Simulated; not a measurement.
**C9H12F3Os (SMILES C=[CH][Os-]([CH]=C)([CH]=C)([CH]=C)[C](F)(F)F) (charge −1): density, localisation and related maps**

```yaml
atoms:
  - { symbol: C, position_ang: [0.7635, -0.0061, -1.5696] }
  - { symbol: C, position_ang: [1.9965, 0.4537, -1.8936] }
  - { symbol: C, position_ang: [-1.3500, -0.0432, 2.1853] }
  - { symbol: C, position_ang: [0.7361, 1.6026, 0.7678] }
  - { symbol: C, position_ang: [0.6869, 2.9024, 0.3999] }
  - { symbol: C, position_ang: [0.5419, -1.7620, 0.5746] }
  - { symbol: C, position_ang: [1.7559, -2.1953, 0.9794] }
  - { symbol: C, position_ang: [-1.8898, 0.1360, -0.7938] }
  - { symbol: C, position_ang: [-2.5663, -0.7528, -1.5585] }
  - { symbol: F, position_ang: [-0.5497, -0.0453, 3.3390] }
  - { symbol: F, position_ang: [-2.1838, -1.1549, 2.3808] }
  - { symbol: F, position_ang: [-2.2152, 1.0405, 2.4065] }
  - { symbol: Os, position_ang: [-0.2718, -0.0018, 0.2946] }
  - { symbol: H, position_ang: [0.2189, -0.4981, -2.4083] }
  - { symbol: H, position_ang: [2.6376, 0.9780, -1.1638] }
  - { symbol: H, position_ang: [2.4233, 0.3412, -2.9083] }
  - { symbol: H, position_ang: [1.4295, 1.2512, 1.5671] }
  - { symbol: H, position_ang: [0.0092, 3.2552, -0.3907] }
  - { symbol: H, position_ang: [1.3070, 3.6566, 0.9092] }
  - { symbol: H, position_ang: [-0.2935, -2.4742, 0.3825] }
  - { symbol: H, position_ang: [2.5894, -1.5028, 1.1645] }
  - { symbol: H, position_ang: [1.9373, -3.2654, 1.1649] }
  - { symbol: H, position_ang: [-2.2629, 1.1739, -0.6439] }
  - { symbol: H, position_ang: [-2.2081, -1.7819, -1.7094] }
  - { symbol: H, position_ang: [-3.5320, -0.4855, -2.0149] }
```

Geometry: PBE-D3(BJ)/def2-SVPD; core potentials replace the inner electrons of Os.

These are results of an electronic-structure code, isolated molecule in a Gaussian basis; Kohn-Sham density functional theory, functional PBE0, not measurements.

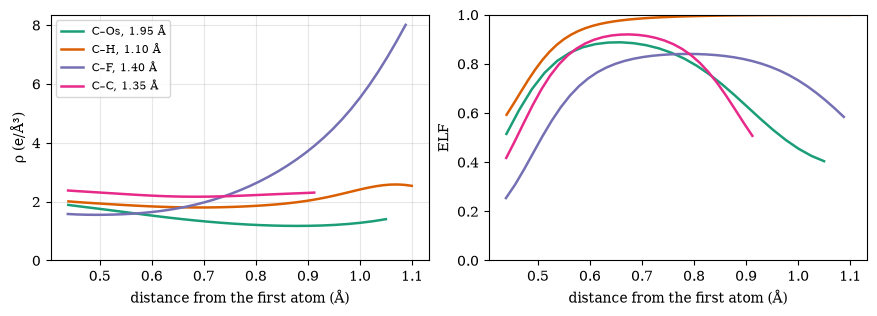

Figure 1. Electron density and ELF along straight lines between neighbouring atoms. The curves leave out the atomic cores.

Compare the contacts.

C–Os (1.95 Å): the density is about 1.2 e/Å³ at the midpoint; the ELF peaks at about 0.90 in the valence shell of C, 0.7 Å from its nucleus, and is about 0.50 at the midpoint.
C–H (1.10 Å): ρ is about 1.9 e/Å³ halfway; the ELF climbs to about 1 towards the hydrogen, as it does in any bond to H: an ordinary covalent bond to hydrogen.
C–F (1.40 Å): ρ at the midpoint is about 2 e/Å³, with its minimum of 1.6 e/Å³ about 0.5 Å from C; the ELF peaks at about 0.85 between the atoms (a polar covalent bond).
C–C (1.35 Å): ρ at the midpoint is about 2.2 e/Å³; the ELF peaks at about 0.90 between the atoms (localised, covalent bonding).

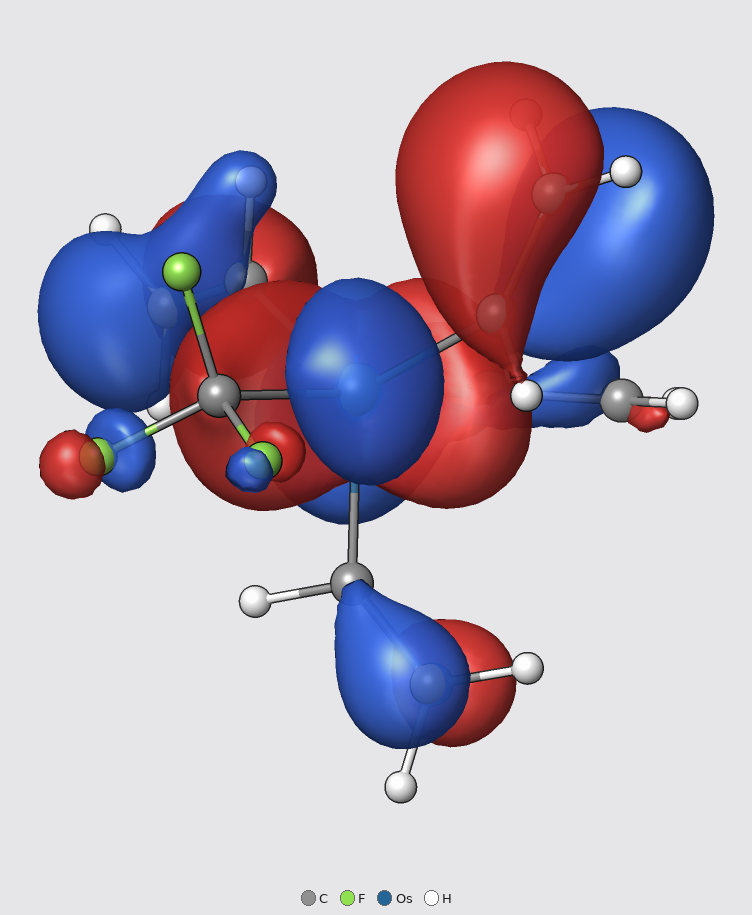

Figure 2. The HOMO−1 at ±0.06 Å⁻³ᐟ² (blue and red are the two phases), seen across its widest extent.

Where does this orbital lie, and at what energy?

It lies mainly on Os13 (about 50 %), C5 (about 20 %), C9 (about 5 %) and C4 (about 5 %). Its energy is −2.26 eV.

The run behind this (25 atoms in its input) took 9.9 s on 8 threads of Intel Xeon 6975P-C (Granite Rapids). The command was `dft run input.yaml --threads 8 --pin off --max-ram 20880MiB --events-out events.jsonl --progress --plain --runs-dir runs`. The host was shared, and the program was a development build.
